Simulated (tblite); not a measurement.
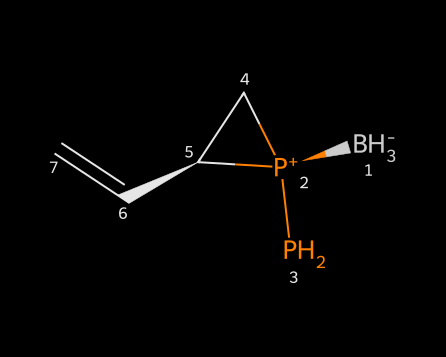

A structural formula, with wedges where it has stereocentres; small numbers name the atoms. The configuration is that of a computed structure (GFN2-xTB).

> Assign CIP descriptors.

P2: S; C5: S.

> Give a SMILES with the stereochemistry.

[BH3-][P@+]1(P)C[C@@H]1C=C
